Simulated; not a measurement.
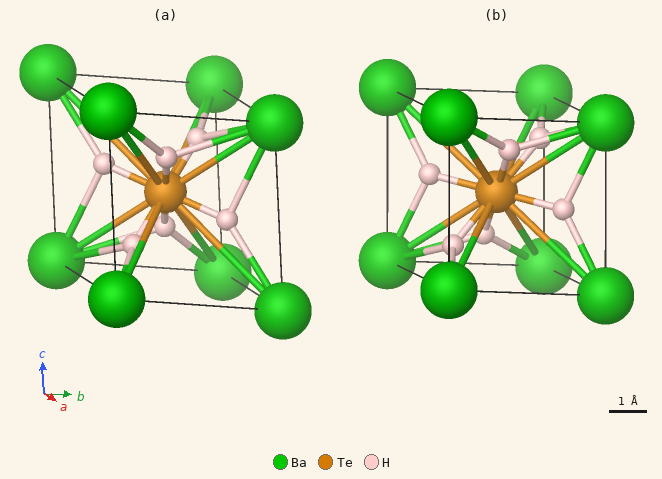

The structure of solid BaTeH6 (built on the KCrF6-148 type type) before (left) and after (right) a relaxation, at one scale.

Style: ball-and-stick. Shown: the cell of the calculation, slightly off an axis.

Level of theory: DFT, PBEsol, plane waves, PAW.

Input file:
```yaml
crystal:
  lattice:
    - [3.86856302, 2.2335159, 2.5101154]
    - [-3.86856302, 2.2335159, 2.5101154]
    - [0.0, -4.4670318, 2.5101154]
  atoms:
    - { symbol: Ba, position: [0.0, 0.0, 0.0] }
    - { symbol: Te, position: [0.5, 0.5, 0.5] }
    - { symbol: H, position: [0.58297754, 0.26425064, 0.21942308] }
    - { symbol: H, position: [0.26425064, 0.21942308, 0.58297754] }
    - { symbol: H, position: [0.78057692, 0.41702246, 0.73574936] }
    - { symbol: H, position: [0.73574936, 0.78057692, 0.41702246] }
    - { symbol: H, position: [0.41702246, 0.73574936, 0.78057692] }
    - { symbol: H, position: [0.21942308, 0.58297754, 0.26425064] }
kpoints:
  mp_grid: { grid: [4, 4, 4] }
hamiltonian:
  xc: pbesol
scf:
  occupations: { method: fermi_dirac, width: 0.03 }
relax:
  f_tol: 0.01
  cell: {}
  max_steps: 120
output:
  write_density: true
  write_potential: true
  elf: true
  volumetric_format: npy
```

Command:
```bash
dft run input.yaml --threads 4 --pin off --max-ram 4608MiB --backend cpu --events-out ev --progress --plain --runs-dir out
```

Q: Summarise the run.

A: After 7 accepted moves (9 points after the start) the energy has fallen by 0.598 eV per cell of the calculation. The largest force component goes from 0.48 to 0.00078 eV/Å. The pressure goes from −0.17 to −0.01 GPa. At 2 points the geometry stayed and the basis and grid were re-selected for the new cell (energy shift of 7.5 meV per cell of the calculation at most each time). The largest moves relative to the cell, 0.34 Å, are those of H3, H4, H5, H6, H7 and H8. H4 goes roughly along [−3 −2 −2]. Ba and Te stay in place. Cell: a = b = c 5.124 → 4.720 Å (−7.9 %), α 98.0° → 94.3°, β 98.0° → 94.3°, γ 98.0° → 94.3°. Volume −19.9 %. Near-neighbour distances that change, for instance: Ba1–Te2 4.640 → 4.190 Å, Ba1–H3 3.086 → 2.722 Å, Ba1–H3 (another image) 2.953 → 2.627 Å, Te2–H3 1.880 → 1.977 Å. Bond angles that change, for instance: Ba1–H6–Te2 146.6° → 130.5°. The space group stays R-3 (No. 148).

The PBEsol relaxation behind this (8 atoms in its input) took 9 s of wall time on 4 threads of Arm Neoverse V1, with a peak memory of 0.47 GiB. The host was shared with other jobs. The program was a development build.
